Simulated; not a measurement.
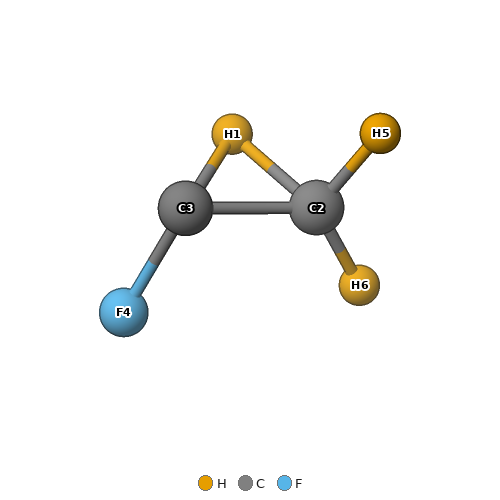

The system is the reacting system C₂H₃F (one molecule; an intramolecular 1,2-shift); the picture shows the reference structure. First axis: distance H1–C3 (bond that forms). Second axis: distance H1–C2 (bond that breaks). Relaxed at each point: all other coordinates. The scan uses a 13 × 13 grid. Points are written as (first, second). Energies: kcal/mol, counted from the lowest grid point. Energies and slopes of some neighbouring points disagree (a jump in structure or state, or too coarse a mesh). The reference is spin-restricted, so regions where a bond is pulled apart into radicals lie too high. All numbers below come from RKS BHLYP-D4/def2-TZVP.

Its coordinates:

```xyz
6

H     0.0134   -0.9938    0.1405
C     0.3766    0.2123    0.2845
C    -0.1763   -0.2107   -0.9159
F    -1.4764    0.1252   -0.9385
H     1.4353    0.0759    0.4135
H    -0.1726    0.7911    1.0159
```

Range: distance H1–C3 (bond that forms) from 0.963 to 2.463 Å; distance H1–C2 (bond that breaks) from 0.963 to 2.763 Å.

Q: Predict the map.

A: The lowest grid point is at (1.030 Å, 2.047 Å). Some other grid points that lie below all their computed neighbours, which need not make them true minima: (2.010 Å, 1.044 Å) (52 kcal/mol higher). The highest grid point, (2.463 Å, 2.396 Å), lies 148 kcal/mol above the lowest.

| second ↓, first → | 0.963 | 1.030 | 1.123 | 1.228 | 1.343 | 1.465 | 1.594 | 1.728 | 1.867 | 2.010 | 2.157 | 2.308 | 2.463 |
| --- | --- | --- | --- | --- | --- | --- | --- | --- | --- | --- | --- | --- | --- |
| 2.763 | 115 | 95 | 75 | 61 | 51 | 49 | 54 | 65 | 80 | 95 | 110 | 125 | 139 |
| 2.577 | 75 | 55 | 38 | 28 | 27 | 35 | 48 | 65 | 82 | 100 | 116 | 132 | 147 |
| 2.396 | 38 | 22 | 11 | 10 | 19 | 33 | 50 | 70 | 89 | 108 | 126 | 142 | 148 |
| 2.219 | 14 | 3 | 0 | 7 | 20 | 38 | 58 | 79 | 100 | 119 | 132 | 138 | 142 |
| 2.047 | 5 | 0 | 2 | 12 | 28 | 48 | 70 | 92 | 110 | 121 | 126 | 129 | 131 |
| 1.881 | 10 | 7 | 11 | 24 | 42 | 63 | 86 | 100 | 108 | 113 | 115 | 117 | 119 |
| 1.720 | 22 | 21 | 27 | 41 | 60 | 77 | 89 | 95 | 99 | 101 | 102 | 103 | 105 |
| 1.566 | 41 | 41 | 47 | 61 | 72 | 79 | 83 | 85 | 86 | 87 | 87 | 89 | 90 |
| 1.419 | 65 | 65 | 67 | 70 | 72 | 74 | 74 | 74 | 73 | 73 | 73 | 74 | 76 |
| 1.281 | 90 | 82 | 76 | 72 | 69 | 67 | 65 | 63 | 61 | 61 | 61 | 62 | 64 |
| 1.155 | 104 | 92 | 81 | 73 | 68 | 63 | 60 | 56 | 54 | 53 | 53 | 55 | 61 |
| 1.044 | 117 | 103 | 89 | 79 | 72 | 66 | 60 | 56 | 53 | 52 | 52 | 56 | 65 |
| 0.963 | 132 | 116 | 101 | 90 | 81 | 74 | 68 | 63 | 60 | 59 | 60 | 66 | 76 |

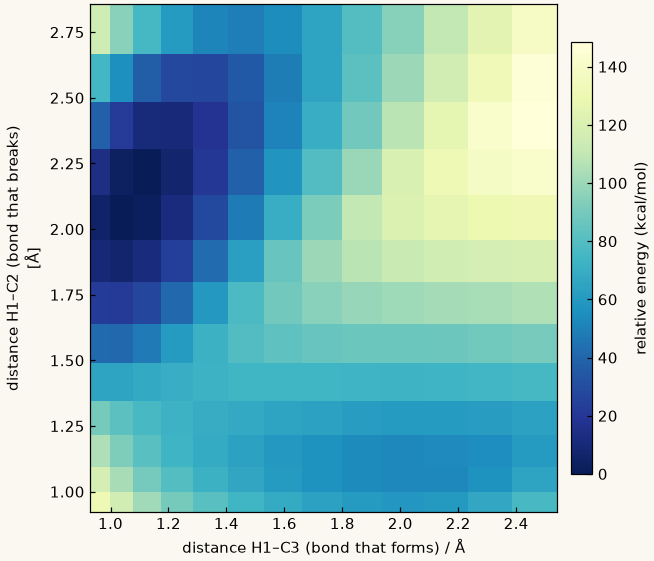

Drawn: one coloured cell a grid point.

The whole map (169 points run) took 30 min on 1 thread of Arm Neoverse V1, with other jobs on the host.
